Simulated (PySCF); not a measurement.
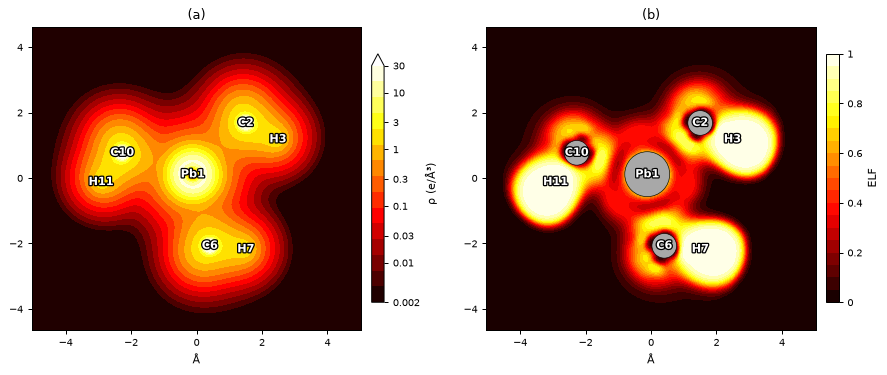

Figure. C3H9Pb (charge +1). (a) electron density; (b) ELF on the plane of atoms C2, Pb1 and C10. Grey discs cover the atomic cores in the ELF map.

Core potentials replace the inner electrons of Pb.

Computed with RKS PBE, Pb def2-SVP with ECP60, C def2-SVP, H def2-SVP; non-relativistic Hamiltonian with scalar-relativistic core potentials where named; density fitting in PySCF 2.14.0.

```yaml
atoms:
  - { symbol: Pb, position_ang: [0.6071, 0.0000, -0.0119] }
  - { symbol: C, position_ang: [-0.4976, 0.0000, 1.9480] }
  - { symbol: H, position_ang: [-1.5837, 0.0000, 1.7459] }
  - { symbol: H, position_ang: [-0.1813, -0.9073, 2.4990] }
  - { symbol: H, position_ang: [-0.1813, 0.9073, 2.4990] }
  - { symbol: C, position_ang: [-0.5136, 0.0000, -1.9616] }
  - { symbol: H, position_ang: [-1.5972, 0.0000, -1.7511] }
  - { symbol: H, position_ang: [-0.2010, 0.9074, -2.5145] }
  - { symbol: H, position_ang: [-0.2010, -0.9074, -2.5145] }
  - { symbol: C, position_ang: [2.8576, 0.0000, 0.0015] }
  - { symbol: H, position_ang: [3.2238, 0.0000, -1.0404] }
  - { symbol: H, position_ang: [3.1776, 0.9073, 0.5503] }
  - { symbol: H, position_ang: [3.1776, -0.9073, 0.5503] }
```

What does the map show?

Answer. Atoms in the plane: Pb, C and H.
C–Pb (2.25 Å): the density is about 0.65 e/Å³ at the midpoint; the ELF peaks at about 0.80 in the valence shell of C, 0.7 Å from its nucleus, and drops to about 0.25 between the two atoms.
C–H (1.10 Å): the density is about 1.9 e/Å³ at the midpoint; the ELF climbs to about 1 towards the hydrogen, as it does in any bond to H (an ordinary covalent bond to hydrogen).

Time and hardware: the PySCF run behind this (13 atoms in its input) took 25 s on 2 threads of AMD EPYC 7R43 (Zen 3). The host was shared with other jobs, which can slow a run.
